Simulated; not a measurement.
# Scatterers in a B chain started as a zigzag, part 2 of 3

Wanted: T(E), conductance and thermopower of the chain with each of a few defects.

DFT LDA, plane waves, PAW; relaxation of a chain's period (the session's first sound run).

So far. Step 2 (Relaxation of atoms and period): The cell's length comes to 3.079 Å with no moment. The two atoms stand evenly on a line, so the true period is half of it.

## Step 3: The wire at its relaxed period

This step: DFT LDA, plane waves, PAW; channels and complex bands of a perfect chain.

At the relaxed period the Bloch states of the perfect chain are found at each energy: those that move forward count the open channels, and those that decay describe how a disturbance dies away inside the wire itself. An energy step of 0.035 eV is under the 0.039 eV that the program asks for its thermal average at 300 K.

input.yaml

```yaml
crystal:
  lattice:
    - [9.0, 0.0, 0.0]
    - [0.0, 7.5, 0.0]
    - [0.0, 0.0, 3.0785731962]
  atoms:
    - { symbol: B, position: [0.499993547, 0.5, 0.0] }
    - { symbol: B, position: [0.500006453, 0.5, 0.5] }
kpoints:
  mp_grid: { grid: [1, 1, 26] }
scf:
  occupations: { method: fermi_dirac, width: 0.05 }
hamiltonian:
  xc: lda
output:
  transmission:
    e_range: [-2, 2]
    de: 0.035
    kmesh: [1, 1]
    reduced_basis: true
    leads: [[0, 0]]
```

Launch:

```sh
$ dft run input.yaml --threads 4 --pin off --max-ram 8192MiB --backend cpu --events-out ev --progress --plain --runs-dir out
```

Numbers of over 12 decimals in the logs are rounded to 6 here.

The log of the run:

```text
Warning: the atoms were moved onto the symmetric positions of the space group found under crystal.symmetry.tolerance 1.0e-5 (fractional; no operation is sought that the atoms, as they stand in a round, miss by more than twice it, and no atom is moved by as much as it), and the run uses the moved positions. Before a round's move an operation carried an atom to 1.16e-4 Å from where it should land, the largest such dist [...]
[...]
Crystal: 2 atoms, lattice volume = 207.804 Å³
Basis set: ecut = 420 eV, 4049 PW (Γ)
Bands: 7, of which v1, the nominal top of the filled ones, is band 3 counted from 1 (2 counted from 0)
Symmetry: 16 space group operations
[...]
k-points: 14 of 26
[...]
SCF iter   1: F=—  HF=-295.470376 eV  |F-HF|=—  |Δ(HF+E_count)|=         —  Δρ=3.51e-3  dr2=1.25e-2  ethr=1.77e-3  ⟨swp⟩=5.0  Hψ=793  notcnv=0
[...]
SCF iter   6: F=-295.474235 eV  HF=-295.474235 eV  |F-HF|=8.47e-12  |Δ(HF+E_count)|=   3.75e-9  Δρ=1.04e-7  dr2=3.53e-11  ethr=8.27e-11  ⟨swp⟩=3.6  Hψ=506  notcnv=0
SCF 1 converged in 6 iterations: F = -295.474235 eV  dr2 = 3.53e-11
[...]
transmission: 4 of 24 steps passed
transmission: 8 of 24 steps passed
[...]
transmission: 24 of 24 steps passed
SCF converged after 6 iterations
Free energy (F): -295.474235 eV
[...]
Internal energy: -295.467916 eV  (E = F + TS)
E sigma→0 (E₀):  -295.471075 eV
Entropy (-TS):   -0.006319 eV (-3.160 meV/atom)
Fermi energy:    -4.970360 eV
[...]
--- Band table (eV; the first three rows and the last of 14) ---
[...]
--- Transmission ---
  basis      : 595 plane waves across, 4 finite elements along
  points     : 1, standing for a mesh of 1 x 1
  filling    : by the input's occupations and mesh, since the crystals that have channels conduct as metals do. If one of these is a semiconductor, that mesh has misplaced its level
  energies   : 115 from -2.000000 to 1.990000 eV about the Fermi level, 0.035000 eV apart; the leads are filled to 0.000000 eV, and channels, transmission and decay are at -0.005000 eV
  crystal 0  : B2, at the sites [0, 0], period 3.0786 Å: whole cells are its period
    offset         : up to 0.0000 Å between an atom of the period and one for which it stands
    filled         : 5.4 meV over the level at which it is neutral
    channels       : 2.000000e0 a spin
    conductance    : 2.2957e14 S/m² at 300 K; may be off by some 0.0 % by where its bands' edges are placed, 0.0 % from the distance to neutral
```

The job ended after 7.5 s (4 threads of Intel Xeon Platinum 8259CL at 2.50GHz (Skylake/Cascade Lake), shared host; peak memory 0.49 GiB).

In the SCF lines HF is the Harris–Foulkes energy and dr2 the Hartree energy of the density residual, in eV; the loop may stop once dr2 is under the threshold and the program's other checks hold. Hψ counts applications of the Hamiltonian.

Numbers from this step:

```yaml
energy_at_zero_smearing: -295.4711 eV
channels_at_the_energy_nearest_the_fermi_level_one_spin: 2
conductance_of_the_lead_as_this_run_defines_it: 2.000 G₀
band_gap: 0 eV
```

Open channels of the lead, one spin against energy, zero at the Fermi level:

```
energy (eV)  open channels of the lead, one spin
     -0.985                                    0
     -0.810                                    2
     -0.600                                    2
     -0.390                                    2
     -0.215                                    2
     -0.005                                    2
      0.205                                    2
      0.415                                    2
      0.590                                    2
      0.800                                    2
      1.010                                    2
      1.185                                    2
      1.395                                    2
      1.605                                    2
      1.815                                    2
```

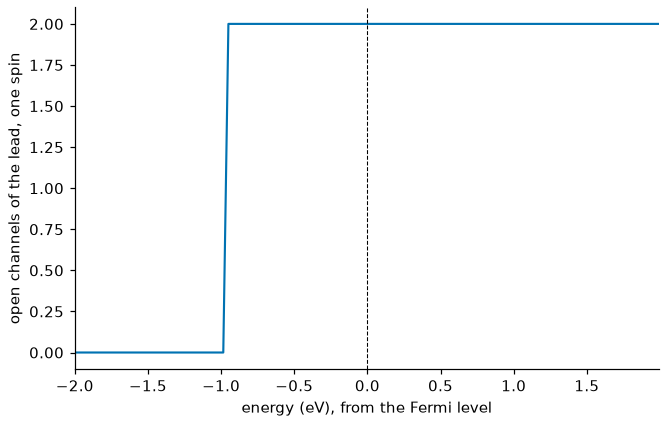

Open channels of the lead, one spin against energy.

The slowest values at each energy, most degenerate partners merged, listed up to 1.5 1/Å. The Im kz of the slowest decaying states by energy, zero at the Fermi level:

```
energy (eV)  decay 1 (Å⁻¹)  decay 2 (Å⁻¹)  decay 3 (Å⁻¹)  decay 4 (Å⁻¹)
     -2.000          0.285          0.533          0.535           1.38
     -1.510          0.388          0.391          0.398           1.34
     -0.985         0.0859         0.0959          0.479           1.28
     -0.495          0.535           1.23           1.37           1.41
     -0.005          0.578           1.17           1.32           1.36
      0.485          0.611           1.12           1.28           1.31
      1.010          0.638           1.05           1.22           1.26
      1.500          0.656          0.985           1.17           1.21
```

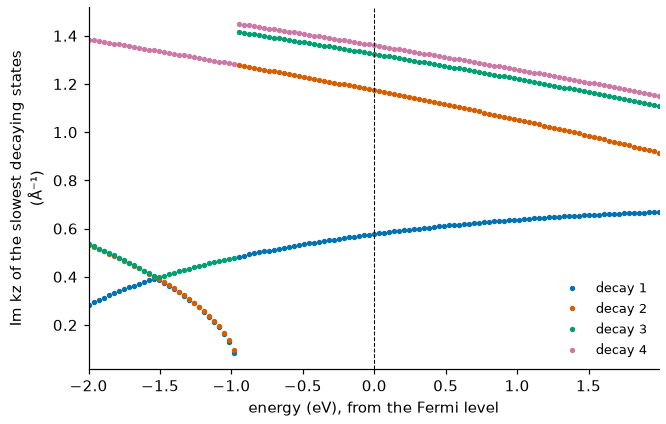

Im kz of the slowest decaying states, plotted against energy.

By hand: the program gives 2.2957 × 10^14 S/m² over the cell's cross-section of 67.50 Å² = 6.750 × 10^-19 m², so one cell conducts 1.550 × 10^-4 S. Divided by G0 = 2e²/h = 7.748 × 10^-5 S this is 2.00 G0, a resistance of 6.45 kΩ.

At the computed energy nearest the Fermi level there are 2 channels a spin, and the thermal average gives 2.00 G₀.

## Step 4: Relaxing the junction

This step: DFT LDA, plane waves, PAW; relaxation of a junction in a chain, ends held.

System of this step: B chain started as a zigzag, H placed at the side, top site. The cell holds 19 atoms: 18 B and 1 H. Its edges and angles: a = 9.000 Å, b = 7.500 Å, c = 27.707 Å, α = 90.0°, β = 90.0°, γ = 90.0°. Regions: held atoms, 12 atoms (12 B); free atoms, 7 atoms (6 B and 1 H). Vacuum lies along a and b. The structure's axis is c.

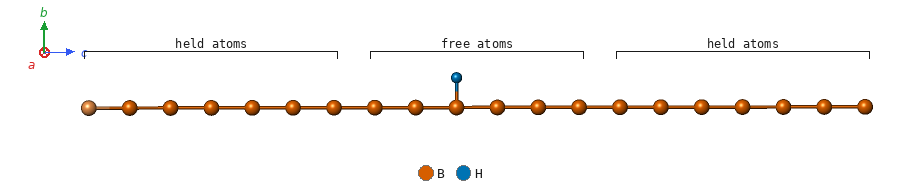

The cell of this step (boron orange, hydrogen blue). Some periodic images of atoms are drawn too.

7 atoms at the defect are free to relax, while 12 stay where the perfect chain has them, so that the ends still repeat as a lead.

input.yaml

```yaml
crystal:
  lattice:
    - [9.0, 0.0, 0.0]
    - [0.0, 7.5, 0.0]
    - [0.0, 0.0, 27.7071587659]
  atoms:
    - { symbol: B, position: [0.499993547, 0.5, 0.0] }
    - { symbol: B, position: [0.500006453, 0.5, 0.055555556] }
    - { symbol: B, position: [0.499993547, 0.5, 0.111111111] }
    - { symbol: B, position: [0.500006453, 0.5, 0.166666667] }
    - { symbol: B, position: [0.499993547, 0.5, 0.222222222] }
    - { symbol: B, position: [0.500006453, 0.5, 0.277777778] }
    - { symbol: B, position: [0.499993547, 0.5, 0.333333333] }
    - { symbol: B, position: [0.500006453, 0.5, 0.388888889] }
    - { symbol: B, position: [0.499993547, 0.5, 0.444444444] }
    - { symbol: B, position: [0.500006453, 0.5, 0.5] }
    - { symbol: B, position: [0.499993547, 0.5, 0.555555556] }
    - { symbol: B, position: [0.500006453, 0.5, 0.611111111] }
    - { symbol: B, position: [0.499993547, 0.5, 0.666666667] }
    - { symbol: B, position: [0.500006453, 0.5, 0.722222222] }
    - { symbol: B, position: [0.499993547, 0.5, 0.777777778] }
    - { symbol: B, position: [0.500006453, 0.5, 0.833333333] }
    - { symbol: B, position: [0.499993547, 0.5, 0.888888889] }
    - { symbol: B, position: [0.500006453, 0.5, 0.944444444] }
    - { symbol: H, position: [0.499993547, 0.648733333, 0.444444444] }
kpoints:
  mp_grid: { grid: [1, 1, 3] }
scf:
  occupations: { method: fermi_dirac, width: 0.05 }
hamiltonian:
  xc: lda
relax:
  constraints: [{ sites: [0, 1, 2, 3, 4, 5, 12, 13, 14, 15, 16, 17] }]
  f_tol: 0.03
  max_steps: 40
```

The log of the run:

```text
[...]
Warning: crystal.symmetry: narrowed to the stabiliser of the relax constraints — unitary ops 4 → 2; lowered at sites 5, 11 (the operations that carried what is held of a site onto what its image site leaves free; the constrained walk keeps no symmetry that its constraints do not admit)
[...]
Crystal: 19 atoms, lattice volume = 1870.233 Å³
Basis set: ecut = 420 eV, 36591 PW (Γ)
Bands: 47, of which v1, the nominal top of the filled ones, is band 28 counted from 1 (27 counted from 0)
Symmetry: 2 space group operations
k-points: 2 of 3 (time reversal used)
[...]
SCF iter   1: F=—  HF=-2675.105934 eV  |F-HF|=—  |Δ(HF+E_count)|=         —  Δρ=4.33e-3  dr2=7.44e-1  ethr=1.77e-3  ⟨swp⟩=13.0  Hψ=524  notcnv=0  defer=9
[...]
SCF iter   6: F=-2675.075627 eV  HF=-2675.075631 eV  |F-HF|=3.11e-6  |Δ(HF+E_count)|=   5.82e-6  Δρ=1.05e-5  dr2=5.16e-6  ethr=4.09e-8  ⟨swp⟩=4.0  Hψ=267  notcnv=0
SCF 1 converged in 6 iterations: F = -2675.075627 eV  dr2 = 5.16e-6
[...]
relax step   1: F+E_penalty+E_count = -2675.07562744 eV  Δ(F+E_penalty+E_count) = +0.000e0 eV  max|allowed force component| = 3.633e0 eV/Å  Δτ_max = 0.0000 Å  (6 SCF iters, dr2 threshold 2.25e-5 eV, accepted)
[...]
SCF iter   4: F=-2675.301782 eV  HF=-2675.301780 eV  |F-HF|=1.74e-6  |Δ(HF+E_count)|=   4.54e-5  Δρ=2.32e-5  dr2=1.52e-5  ethr=1.82e-7  ⟨swp⟩=3.0  Hψ=331  notcnv=0
SCF 2 converged in 4 iterations: F = -2675.301782 eV  dr2 = 1.52e-5
[...]
relax step   2: F+E_penalty+E_count = -2675.30178153 eV  Δ(F+E_penalty+E_count) = -2.262e-1 eV  max|allowed force component| = 1.288e0 eV/Å  Δτ_max = 0.0654 Å  (4 SCF iters, dr2 threshold 1.00e-4 eV, accepted)
SCF iter   1: F=—  HF=-2675.372161 eV  |F-HF|=—  |Δ(HF+E_count)|=         —  Δρ=2.27e-3  dr2=1.03e-1  ethr=2.43e-3  ⟨swp⟩=5.0  Hψ=249  notcnv=0  defer=17
[...]
SCF iter   4: F=-2675.347568 eV  HF=-2675.347570 eV  |F-HF|=1.98e-6  |Δ(HF+E_count)|=   4.18e-5  Δρ=1.93e-5  dr2=1.37e-5  ethr=1.82e-7  ⟨swp⟩=3.0  Hψ=308  notcnv=0
SCF 3 converged in 4 iterations: F = -2675.347568 eV  dr2 = 1.37e-5
relax step   3: F+E_penalty+E_count = -2675.34756827 eV  Δ(F+E_penalty+E_count) = -4.579e-2 eV  max|allowed force component| = 1.818e-1 eV/Å  Δτ_max = 0.0649 Å  (4 SCF iters, dr2 threshold 1.00e-4 eV, accepted)
[...]
relax step   4: F+E_penalty+E_count = -2675.34921798 eV  Δ(F+E_penalty+E_count) = -1.650e-3 eV  max|allowed force component| = 3.959e-2 eV/Å  Δτ_max = 0.0279 Å  (5 SCF iters, dr2 threshold 2.07e-6 eV, accepted)
[...]
relax step   5: F+E_penalty+E_count = -2675.34948126 eV  Δ(F+E_penalty+E_count) = -2.633e-4 eV  max|allowed force component| = 1.235e-2 eV/Å  Δτ_max = 0.0261 Å  (6 SCF iters, accepted)
SCF iter   1: F=—  HF=-2675.355401 eV  |F-HF|=—  |Δ(HF+E_count)|=         —  Δρ=1.14e-3  dr2=2.05e-2  ethr=3.64e-4  ⟨swp⟩=4.5  Hψ=220  notcnv=0  defer=20
[...]
SCF iter   6: F=-2675.349604 eV  HF=-2675.349604 eV  |F-HF|=1.02e-8  |Δ(HF+E_count)|=   3.99e-8  Δρ=7.89e-7  dr2=2.68e-8  ethr=1.82e-10  ⟨swp⟩=4.5  Hψ=271  notcnv=0
SCF 6 converged in 6 iterations: F = -2675.349604 eV  dr2 = 2.68e-8
relax step   6: F+E_penalty+E_count = -2675.34960400 eV  Δ(F+E_penalty+E_count) = -1.227e-4 eV  max|allowed force component| = 2.451e-2 eV/Å  Δτ_max = 0.0306 Å  (6 SCF iters, accepted)
SCF converged after 6 iterations
Free energy (F): -2675.349604 eV
[...]
Internal energy: -2675.272838 eV  (E = F + TS)
E sigma→0 (E₀):  -2675.311221 eV
Entropy (-TS):   -0.076766 eV (-4.040 meV/atom)
Fermi energy:    -4.920814 eV
[...]
--- Forces (eV/Å), atoms counted from 1 ---
  atom   1  B      0.00000000    -0.00017123     0.09425675
  atom   2  B      0.00000000     0.00029163     0.00635062
  atom   3  B      0.00000000     0.00055152    -0.12094064
  atom   4  B      0.00000000    -0.00697066    -0.02059266
  atom   5  B      0.00000000     0.03182663     0.23553214
  atom   6  B      0.00000000    -0.02745919    -0.09920570
  atom   7  B      0.00000000    -0.00193289     0.00764025
  atom   8  B      0.00000000     0.00795605    -0.01151468
  atom   9  B      0.00000000    -0.02451396    -0.00260499
  atom  10  B      0.00000000     0.00880028     0.01025774
  atom  11  B      0.00000000    -0.00118534    -0.00582505
  atom  12  B      0.00000000    -0.00229503    -0.00006050
  atom  13  B      0.00000000    -0.00512864    -0.13689037
  atom  14  B      0.00000000     0.01050957     0.01633545
  atom  15  B      0.00000000    -0.00214021     0.12528298
  atom  16  B      0.00000000     0.00020606    -0.00561216
  atom  17  B      0.00000000     0.00006081    -0.09484574
  atom  18  B      0.00000000     0.00001668    -0.00029245
  atom  19  H      0.00000000     0.01151932     0.00270557
  max |Σ_I F_I| component: 5.86e-5 eV/Å
--- Relaxed structure (6 steps of the walk, 6 accepted, 0 SCFs on fresh bases) ---
  F+E_penalty+E_count = -2675.34960400 eV   max|allowed force component| = 2.451e-2 eV/Å
  atoms:
    - { symbol: B, position: [0.5, 0.5, -7.894734920623876e-11] }
    - { symbol: B, position: [0.5, 0.5, 0.055556] }
    - { symbol: B, position: [0.5, 0.5, 0.111111] }
    - { symbol: B, position: [0.5, 0.5, 0.166667] }
    - { symbol: B, position: [0.5, 0.5, 0.222222] }
    - { symbol: B, position: [0.5, 0.5, 0.277778] }
    - { symbol: B, position: [0.5, 0.492887, 0.333105] }
    - { symbol: B, position: [0.5, 0.474299, 0.389150] }
    - { symbol: B, position: [0.5, 0.476275, 0.444500] }
    - { symbol: B, position: [0.5, 0.472064, 0.499835] }
    - { symbol: B, position: [0.5, 0.489201, 0.555918] }
    - { symbol: B, position: [0.5, 0.496881, 0.611242] }
    - { symbol: B, position: [0.5, 0.5, 0.666667] }
    - { symbol: B, position: [0.5, 0.5, 0.722222] }
    - { symbol: B, position: [0.5, 0.5, 0.777778] }
    - { symbol: B, position: [0.5, 0.5, 0.833333] }
    - { symbol: B, position: [0.5, 0.5, 0.888889] }
    - { symbol: B, position: [0.5, 0.5, 0.944444] }
    - { symbol: H, position: [0.5, 0.644146, 0.444792] }
```

The job ended after 19 s (4 threads; peak memory 1.3 GiB; 67 s of CPU time).

Step by step:

```csv
step,energy less that of the first step (eV),largest force component (eV/Å)
1,0.0000,3.6326
2,-0.2262,1.2882
3,-0.2719,0.1818
4,-0.2736,0.0396
5,-0.2739,0.0123
6,-0.2740,0.0245
```

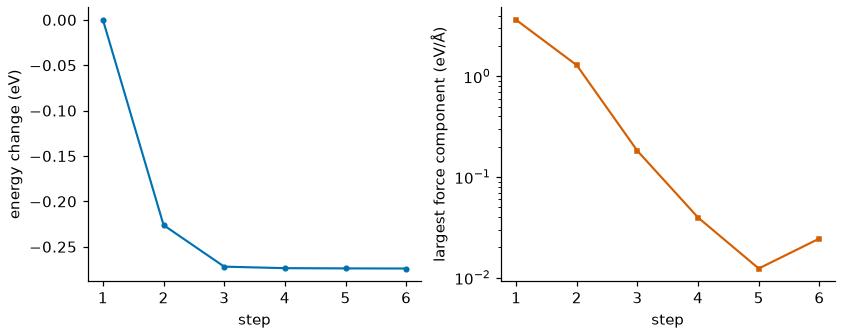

Energy and largest force along the relaxation.

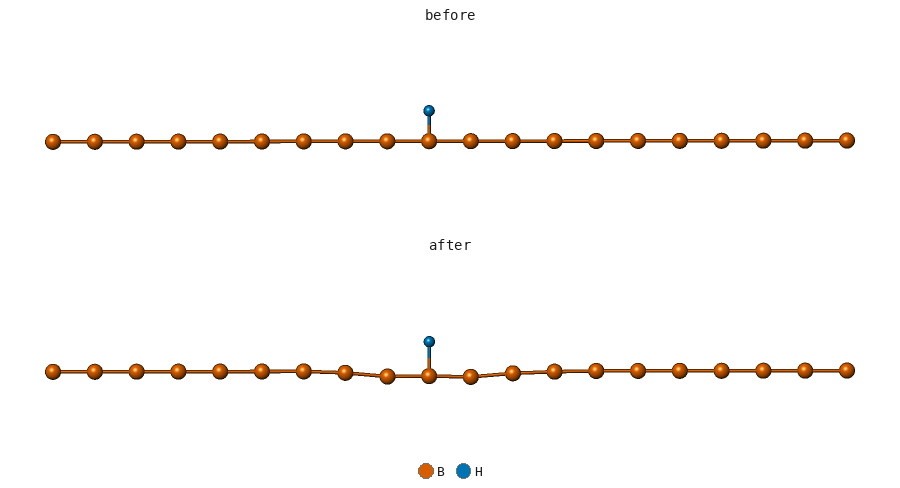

Before and after, at one scale.

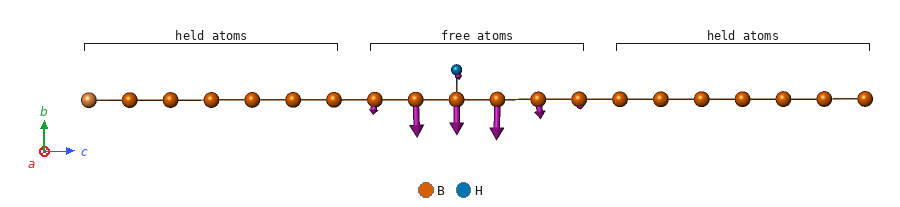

Displacements in the relaxation, exaggerated; the longest in the cell stands for 0.21 Å. Some periodic images of atoms are drawn too.

The atoms that moved most (Å):

```csv
atom,dx,dy,dz,length
B10,0.000,-0.210,-0.005,0.210
B8,0.000,-0.193,0.007,0.193
B9,0.000,-0.178,0.002,0.178
B11,0.000,-0.081,0.010,0.082
B7,0.000,-0.053,-0.006,0.054
H19,0.000,-0.034,0.010,0.036
B12,0.000,-0.023,0.004,0.024
```

This step gave:

```yaml
energy_at_zero_smearing: -2675.3112 eV
```

The largest force component on a free atom ends at 0.025 eV/Å, under the limit of 0.03. H ends nearest to B at 1.26 Å.

[end of part 2 of 3]

[Logs are printed without paths, hosts, clocks, repeated set-up lines and the standing remarks that a program may print on its own settings, such as how far it seeks lower states.]

[Hosts, paths, dates, database ids (printed as entryN), source tags and the programs' standing remarks are cut or masked in the printed files.]
